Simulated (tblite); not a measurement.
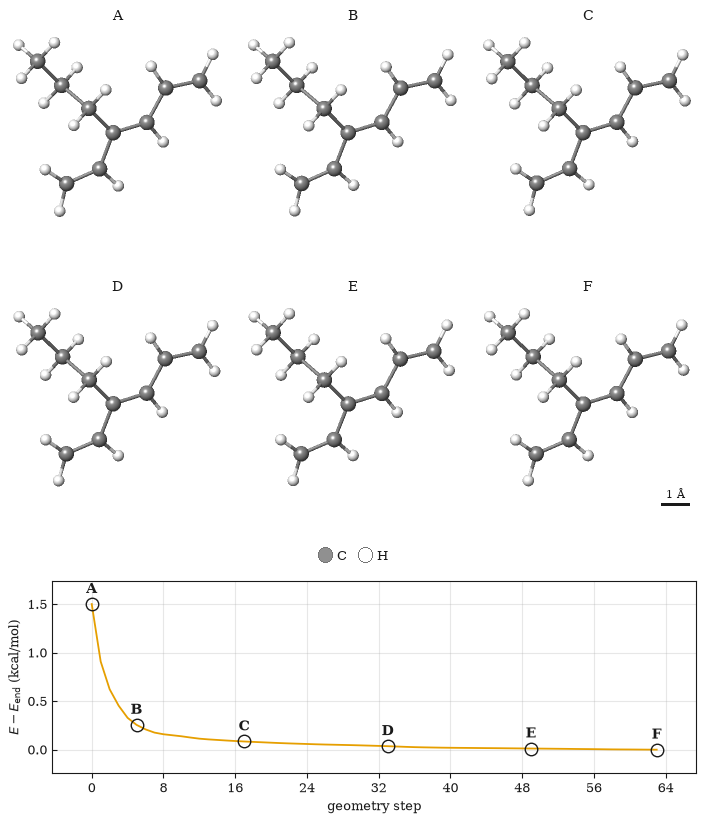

Frames of a relaxation of C$_{9}$H$_{14}$, marked on the history of the run. Style: ball-and-stick. Shown at a tilt.

Level of theory: GFN2-xTB geometry optimisation, gas phase in tblite 0.8.0. 

### Describe the path.

The largest move after the best rigid fit is that of an H atom, 0.14 Å. By element the largest moves are H 0.14 Å, C 0.06 Å. Near-neighbour distances that change, for instance: C–C 1.525 → 1.503 Å, C–H 1.097 → 1.081 Å, C–C 1.341 → 1.351 Å, C–C 1.446 → 1.438 Å. Among the angles between lasting bonds that change: H–C–H 103.4° → 107.3°, C–C–H 116.0° → 118.3°. After 63 geometry steps the energy has fallen by 1.50 kcal/mol. From step 0 to 5: an H atom moves most (0.04 Å), energy −1.25 kcal/mol. From step 5 to 17: an H atom moves most (0.03 Å), energy −0.17 kcal/mol. From step 17 to 33: an H atom moves most (0.04 Å), energy −0.05 kcal/mol. From step 33 to 49: an H atom moves most (0.05 Å), energy −0.02 kcal/mol. From step 49 to 63: an H atom moves most (0.05 Å), energy −0.01 kcal/mol.

| step | E − E(0), kcal/mol |
| --- | --- |
| 0 | 0.00 |
| 1 | -0.59 |
| 2 | -0.88 |
| 3 | -1.05 |
| 4 | -1.17 |
| 5 | -1.25 |
| 6 | -1.29 |
| 7 | -1.33 |
| 8 | -1.34 |
| 9 | -1.35 |
| 10 | -1.36 |
| 13 | -1.39 |
| 16 | -1.41 |
| 18 | -1.42 |
| 21 | -1.43 |
| 24 | -1.44 |
| 27 | -1.45 |
| 30 | -1.46 |
| 32 | -1.46 |
| 35 | -1.47 |
| 38 | -1.48 |
| 41 | -1.48 |
| 43 | -1.48 |
| 46 | -1.49 |
| 49 | -1.49 |
| 52 | -1.49 |
| 55 | -1.49 |
| 57 | -1.50 |
| 60 | -1.50 |
| 63 | -1.50 |

Timing: the GFN2-xTB geometry optimisation behind this (23 atoms in its input) took 0.39 s of wall time on one thread of Arm Neoverse V2, with a peak memory of 0.18 GiB. The host was shared, so the time is rough.
